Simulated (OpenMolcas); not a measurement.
# Tm³⁺ with 6 ligands (fluoride): CASSCF levels and susceptibility

Aim: the ligand-field states of Tm³⁺ in this surrounding, its lowest levels with spin-orbit coupling and its magnetic susceptibility.

Method: state-averaged CASSCF, spin-orbit coupling by RASSI with atomic mean-field integrals. Code: OpenMolcas 26.06.

1 further run of the same task is left out (set aside as unsound or not needed).

## 1. The atom as given

```
Species                           : Tm³⁺ (thulium, Z = 69, 66 electrons)
Basis                             : ANO-RCC-VDZP [7s6p4d2f1g], 152 functions with the ligands
Scalar Hamiltonian                : DKH2, point nucleus
Inactive shells                   : 1s 2s 2p 3s 3p 3d 4s 4p 4d 5s 5p of the metal, and all ligand shells
Active space                      : 12 electrons in 7 orbitals (4f)
Some configurations of this space : 4f¹²
Orbitals                          : optimised for the highest spin of each parity, averaged over all roots
```

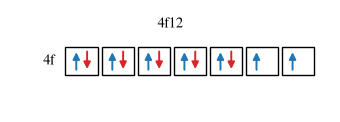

Occupation of the outer shells (arrows by Hund's rule).

Tm³⁺ is taken with 6 ligands (fluoride) in octahedron coordination (Oh) at 2.19 Å. A charge of +0.5 e stands 3.2 Å behind each ligand. Ligand basis ANO-RCC-VDZP. The distances are assumed, not relaxed.

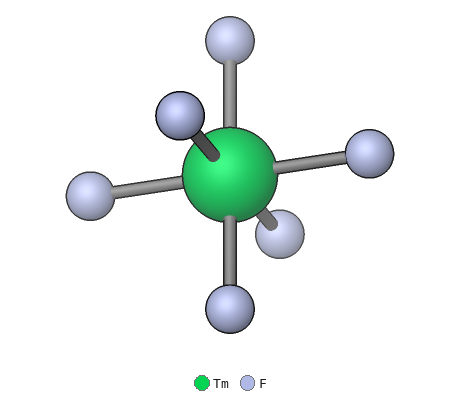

The cluster treated with basis functions (thulium green, fluorine light blue); what lies farther out is not drawn.

```xyz
7

Tm    0.0000    0.0000    0.0000
F     2.1900    0.0000    0.0000
F     0.0000    2.1900    0.0000
F    -2.1900    0.0000    0.0000
F     0.0000   -2.1900    0.0000
F     0.0000    0.0000    2.1900
F     0.0000    0.0000   -2.1900
```

The work runs as a chain of OpenMolcas steps in one folder; each step below is one input file. Labels, J, g values, rates, χT and fits are worked out afterwards by a script from the matrices that RASSI stores. The input lists half of the charges; inversion (Group=XYZ) makes the rest.

## 2. GATEWAY and SEWARD: basis and integrals

a.inp reads:

```
&GATEWAY
Coord
7

Tm 0.0 0.0 0.0
F 2.190000 0.000000 0.000000
F 0.000000 2.190000 0.000000
F -2.190000 0.000000 0.000000
F 0.000000 -2.190000 0.000000
F 0.000000 0.000000 2.190000
F 0.000000 0.000000 -2.190000
Basis=Tm.ANO-RCC-VDZP,F.ANO-RCC-VDZP
Group=XYZ
NoMove
AngMom=0.0 0.0 0.0
AMFI
RICD
XField
3 Angstrom 0
5.390000 0.000000 0.000000 0.500000
0.000000 5.390000 0.000000 0.500000
0.000000 0.000000 5.390000 0.500000
&SEWARD
```

Run with:

```bash
OMP_NUM_THREADS=1 MOLCAS_MEM=2457 MOLCAS_PROJECT=a pymolcas a.inp > a.log
```

The program printed:

```text
Basis set label: TM.ANO-RCC...7S6P4D2F1G.

      Electronic valence basis set:
      ------------------
      Associated Effective Charge  69.000000 au
      Associated Actual Charge     69.000000 au
      Nuclear Model: Point charge

      Shell  nPrim  nBasis  Cartesian Spherical Contaminant
         s      25       7        X
         p      22       6        X
         d      15       4                 X
         f      11       2                 X
         g       4       1                 X
                  Relativistic Douglas-Kroll-Hess integrals:
                    - DKH order of Hamiltonian: 2
                    - DKH order of Properties : 0
                  Atomic mean-field integrals
```

## 3. CASSCF: triplets of even parity, 21 roots

a.inp reads:

```
&RASSCF
FileOrb=start.orb
Symmetry=1
Spin=3
nActEl=12 0 0
Inactive=30 27
Ras2=0 7
CIRoot=21 21 1
SDav=21
CIMx=300
Iter=150 100
PrWF=0.3
OrbListing=Nothing
MaxOrb=0
LevShft=1.0
>>> COPY $Project.JobIph JOB001
```

start.orb holds start orbitals that the driver prepared beforehand, or those of the step before.

The program printed, shortened:

```text
[...]
      Number of active orbitals                  7
[...]
      Spin quantum number                      1.0
[...]
      Active orbitals                            0   7
[...]
      Number of CSFs                            21
      Number of root(s) required                21
[...]
      Convergence after 17 iterations
[...]
      Natural orbitals and occupation numbers for root  1
      sym 2:   1.325474   1.719637   2.000000   1.719637   1.325474   1.954889   1.954889
      Natural orbitals and occupation numbers for root  2
      sym 2:   2.000000   1.954969   1.954969   1.325511   1.719520   1.719520   1.325511
      Natural orbitals and occupation numbers for root  3
      sym 2:   1.309673   1.946873   1.743454   1.309673   2.000000   1.743454   1.946873
::    RASSCF root number  1 Total energy: -14153.24285012
::    RASSCF root number  2 Total energy: -14153.24285012
::    RASSCF root number  3 Total energy: -14153.24285012
[...]
::    RASSCF root number 18 Total energy: -14153.20525554
::    RASSCF root number 19 Total energy: -14153.07339167
::    RASSCF root number 20 Total energy: -14153.07339167
::    RASSCF root number 21 Total energy: -14153.07339166
```

## 4. CASSCF: singlets of even parity, 28 roots

a.inp reads:

```
&RASSCF
FileOrb=start.orb
Symmetry=1
Spin=1
nActEl=12 0 0
Inactive=30 27
Ras2=0 7
CIRoot=28 28 1
SDav=28
CIMx=300
Iter=150 100
PrWF=0.3
OrbListing=Nothing
MaxOrb=0
CIOnly
LevShft=1.0
>>> COPY $Project.JobIph JOB002
```

The program printed, shortened:

```text
[...]
      Number of active orbitals                  7
[...]
      Spin quantum number                      0.0
[...]
      Active orbitals                            0   7
[...]
      Number of CSFs                            28
      Number of root(s) required                28
[...]
      Natural orbitals and occupation numbers for root  1
      sym 2:   1.180733   1.854951   1.826244   1.972784   1.199163   1.999954   1.966170
      Natural orbitals and occupation numbers for root  2
      sym 2:   1.183970   1.963220   1.853123   1.183774   2.000000   1.852789   1.963123
      Natural orbitals and occupation numbers for root  3
      sym 2:   1.838951   1.969633   1.999997   1.186639   1.845782   1.968012   1.190985
::    RASSCF root number  1 Total energy: -14153.20282319
::    RASSCF root number  2 Total energy: -14153.20282319
::    RASSCF root number  3 Total energy: -14153.20282319
[...]
::    RASSCF root number 25 Total energy: -14153.08659554
::    RASSCF root number 26 Total energy: -14153.08659554
::    RASSCF root number 27 Total energy: -14153.08624482
::    RASSCF root number 28 Total energy: -14152.86684107
```

CIOnly: the orbitals of an earlier block are kept, and only the CI is solved.

## 5. RASSI: spin-orbit coupling between the states

a.inp reads:

```
&RASSI
NrOfJobIphs=2 21 27
1 2 3 4 5 6 7 8 9 10 11 12 13 14 15 16 17 18 19 20 21
1 2 3 4 5 6 7 8 9 10 11 12 13 14 15 16 17 18 19 20 21 22 23 24 25 26 27
IphNames
JOB001
JOB002
EJob
SpinOrbit
DIPRint=1.0
SOCoupling=1000.0
Subsets=2
Property=9
'ANGMOM' 1 'ANGMOM' 2 'ANGMOM' 3 'MLTPL  1' 1 'MLTPL  1' 2 'MLTPL  1' 3
'AMFI' 1 'AMFI' 2 'AMFI' 3
SOProperty=3
'ANGMOM' 1 'ANGMOM' 2 'ANGMOM' 3
```

The program printed, shortened:

```text
SPIN-FREE ENERGIES:
  (Shifted by EMIN (a.u.) =     -14153.2428501157)
 SF State       Relative EMIN(au)   Rel lowest level(eV)    D:o, cm**(-1)
     1             0.0000000000        0.0000000000              0.0000
     2             0.0000000000        0.0000000000              0.0000
     3             0.0000000000        0.0000000000              0.0000
     4             0.0005359189        0.0145830956            117.6206
     5             0.0005359189        0.0145830956            117.6206
     6             0.0012322169        0.0335303294            270.4403
     7             0.0012322169        0.0335303294            270.4403
     8             0.0012322169        0.0335303294            270.4403
     9             0.0024562737        0.0668386112            539.0898
    10             0.0024562737        0.0668386112            539.0898
[...]
Eigenvalues of complex Hamiltonian:
   -----------------------------------
  (Shifted by EMIN (a.u.) =     -14153.2428501157)
 SO State       Relative EMIN(au)   Rel lowest level(eV)    D:o, cm**(-1)
     1            -0.0318921743        0.0000000000              0.0000
     2            -0.0315960917        0.0080568185             64.9826
     3            -0.0315960917        0.0080568183             64.9826
     4            -0.0315960917        0.0080568182             64.9826
     5            -0.0312571238        0.0172806067            139.3775
     6            -0.0312571238        0.0172806058            139.3775
     7            -0.0312571238        0.0172806063            139.3775
     8            -0.0306596191        0.0335395359            270.5146
     9            -0.0299403461        0.0531119508            428.3768
    10            -0.0299403461        0.0531119510            428.3768
    11            -0.0299403460        0.0531119546            428.3768
[...]
```

These steps: 27 s of run time, 1 thread of Arm Neoverse V1, shared host.

Spin-free states, with their symmetry labels:

| state | degeneracy | E (cm-1) | free-ion L (%) |
| --- | --- | --- | --- |
| 3T1 | 3 | 0 | H (100) |
| 3E | 2 | 118 | H (100) |
| 3T2 | 3 | 270 | H (100) |
| 3T1 | 3 | 539 | H (100) |
| 3A2 | 1 | 8102 | F (100) |
| 3T2 | 3 | 8124 | F (100) |
| 3T1 | 3 | 8251 | F (100) |
| 1T2 | 3 | 8785 | G (100) |
| 1E | 2 | 9419 | G (100) |
| 1T1 | 3 | 9467 | G (100) |
| 1A1 | 1 | 9534 | G (100) |
| 1E | 2 | 27893 | D (100) |
| 1T2 | 3 | 28296 | D (100) |
| 1E | 2 | 33781 | I (100) |
| 1T2 | 3 | 33812 | I (100) |
| 1A2 | 1 | 33930 | I (100) |
| 1T2 | 3 | 34204 | I (100) |
| 1T1 | 3 | 34294 | I (100) |
| 1A1 | 1 | 34371 | I (100) |
| 3T1 | 3 | 37192 | P (100) |

With spin-orbit coupling:

```json
{"E (cm-1)": "0.0", "Degeneracy": "1", "Label": "A1", "2S+1": "3", "J": "6.00", "abs mJ (%)": "4 (87)"}
{"E (cm-1)": "65.0", "Degeneracy": "3", "Label": "T1", "2S+1": "3", "J": "6.00", "abs mJ (%)": "4 (33)"}
{"E (cm-1)": "139.4", "Degeneracy": "3", "Label": "T2", "2S+1": "3", "J": "6.01", "abs mJ (%)": "5 (35)"}
{"E (cm-1)": "270.5", "Degeneracy": "1", "Label": "A2", "2S+1": "3", "J": "6.01", "abs mJ (%)": "2 (69)"}
{"E (cm-1)": "428.4", "Degeneracy": "3", "Label": "T2", "2S+1": "3", "J": "6.01", "abs mJ (%)": "1 (54)"}
{"E (cm-1)": "456.7", "Degeneracy": "2", "Label": "E", "2S+1": "3", "J": "6.01", "abs mJ (%)": "0 (44)"}
{"E (cm-1)": "6700", "Degeneracy": "3", "Label": "T2", "2S+1": "3", "J": "4.00", "abs mJ (%)": "3 (58)"}
{"E (cm-1)": "7036", "Degeneracy": "2", "Label": "E", "2S+1": "3", "J": "4.02", "abs mJ (%)": "2 (50)"}
{"E (cm-1)": "7081", "Degeneracy": "3", "Label": "T1", "2S+1": "3", "J": "4.02", "abs mJ (%)": "1 (58)"}
{"E (cm-1)": "7152", "Degeneracy": "1", "Label": "A1", "2S+1": "3", "J": "4.02", "abs mJ (%)": "0 (58)"}
{"E (cm-1)": "8452", "Degeneracy": "3", "Label": "T1", "2S+1": "3", "J": "5.00", "abs mJ (%)": "3 (57)"}
{"E (cm-1)": "8489", "Degeneracy": "2", "Label": "E", "2S+1": "3", "J": "4.99", "abs mJ (%)": "2 (50)"}
{"E (cm-1)": "8644", "Degeneracy": "3", "Label": "T2", "2S+1": "3", "J": "5.01", "abs mJ (%)": "2 (33)"}
{"E (cm-1)": "8757", "Degeneracy": "3", "Label": "T1", "2S+1": "3", "J": "5.01", "abs mJ (%)": "5 (35)"}
{"E (cm-1)": "13479", "Degeneracy": "3", "Label": "T2", "2S+1": "3", "J": "4.00", "abs mJ (%)": "3 (58)"}
{"E (cm-1)": "13489", "Degeneracy": "2", "Label": "E", "2S+1": "3", "J": "4.01", "abs mJ (%)": "2 (50)"}
{"E (cm-1)": "13606", "Degeneracy": "3", "Label": "T1", "2S+1": "3", "J": "4.01", "abs mJ (%)": "1 (58)"}
{"E (cm-1)": "13768", "Degeneracy": "1", "Label": "A1", "2S+1": "3", "J": "4.01", "abs mJ (%)": "0 (58)"}
{"E (cm-1)": "16467", "Degeneracy": "1", "Label": "A2", "2S+1": "3", "J": "3.00", "abs mJ (%)": "2 (100)"}
{"E (cm-1)": "16522", "Degeneracy": "3", "Label": "T1", "2S+1": "3", "J": "3.01", "abs mJ (%)": "3 (42)"}
{"E (cm-1)": "16539", "Degeneracy": "3", "Label": "T2", "2S+1": "3", "J": "3.01", "abs mJ (%)": "1 (42)"}
{"E (cm-1)": "17790", "Degeneracy": "2", "Label": "E", "2S+1": "3", "J": "2.02", "abs mJ (%)": "2 (50)"}
{"E (cm-1)": "17870", "Degeneracy": "3", "Label": "T2", "2S+1": "3", "J": "2.01", "abs mJ (%)": "1 (66)"}
{"E (cm-1)": "21830", "Degeneracy": "3", "Label": "T2", "2S+1": "1", "J": "4.00", "abs mJ (%)": "3 (58)"}
```

Powder χT (cm³ K/mol): 0.30 at 2 K, 0.76 at 5 K, 1.52 at 10 K, 2.97 at 20 K, 5.41 at 50 K, 6.38 at 100 K, 6.66 at 150 K, 6.81 at 200 K, 6.89 at 250 K, 6.94 at 300 K.

The orbitals of the open shell are 100 to 100 % metal; the Mulliken charge of the metal is +2.41 e.

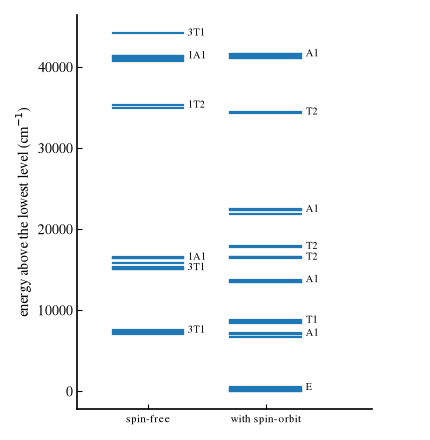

The states in the field without (left) and with (right) spin-orbit coupling.

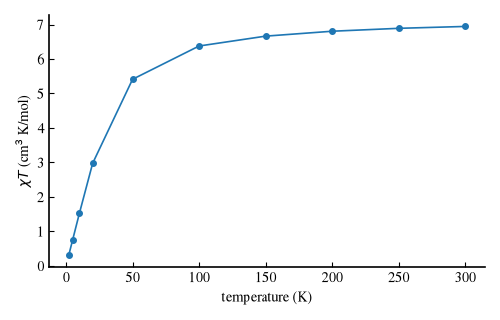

χT against temperature.

Stevens parameters of the J = 6 multiplet, 457 cm⁻¹ wide (cm⁻¹): B40 = 2.903e-02, B44 = 1.455e-01, B60 = -6.340e-05, B64 = 1.335e-03.

## 6. Outcome

| quantity | value |
| --- | --- |
| method | CASSCF |
| spin-free ground state | 3T1, 3-fold in its orbital part |
| first state of the same spin within the active space | 3E at 118 cm⁻¹ |
| lowest level | 1-fold A1 |
| next level | 65.0 cm⁻¹ |
| χT at 300 K | 6.94 cm³ K/mol |
| effective moment at 300 K | 7.45 μB |

The spin-free ground state (3T1) comes to 100 % from free-ion H terms and keeps the highest spin of the shell. The singlets rest on orbitals optimised for another spin in at least one step, which raises them against the optimised states. Not all states of the active space went into the spin-orbit step. Spin-orbit splittings of 6p shells come out too small at this level.
